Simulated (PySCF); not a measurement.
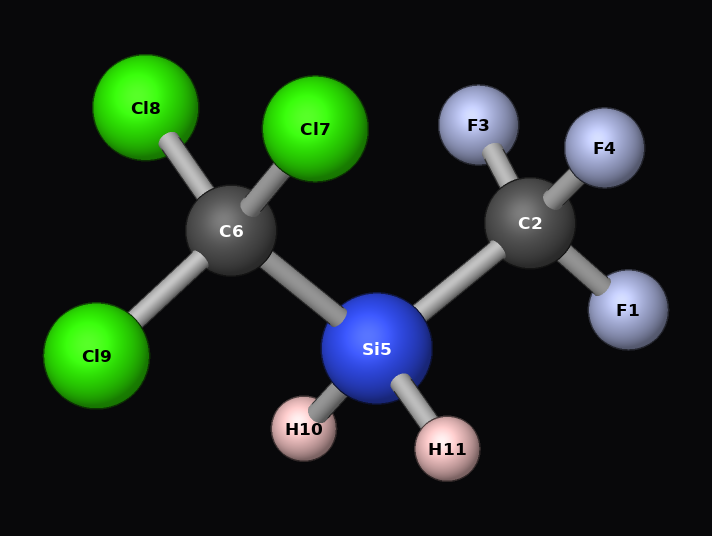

The questions are on ESP-fitted charges. The geometry was computed by an optimisation with PBE0-D3(BJ)/def2-SVP. No frequency run is at hand to confirm it as a minimum. Level of theory: PBE0/pcSseg-1 in chloroform (IEF-PCM) (PySCF 2.14.0).

### Which atom carries the highest charge (most positive or least negative)?

C2 (0.54 e).

### And the lowest?

C6 (−0.57 e).

Give the ESP-fitted charges atom by atom.

```json
{"atom": "F1", "value (e)": "−0.21"}
{"atom": "C2", "value (e)": "0.54"}
{"atom": "F3", "value (e)": "−0.19"}
{"atom": "F4", "value (e)": "−0.19"}
{"atom": "Si5", "value (e)": "0.22"}
{"atom": "C6", "value (e)": "−0.57"}
{"atom": "Cl7", "value (e)": "0.11"}
{"atom": "Cl8", "value (e)": "0.11"}
{"atom": "Cl9", "value (e)": "0.11"}
{"atom": "H10", "value (e)": "0.04"}
{"atom": "H11", "value (e)": "0.03"}
```

Time and hardware: the PBE0/pcSseg-1 NMR shielding run behind this (11 atoms in its input) needed 57 s (wall time) on one thread of Arm Neoverse N1, with a peak memory of 1 GiB. The host was shared with other jobs, which can slow a run.
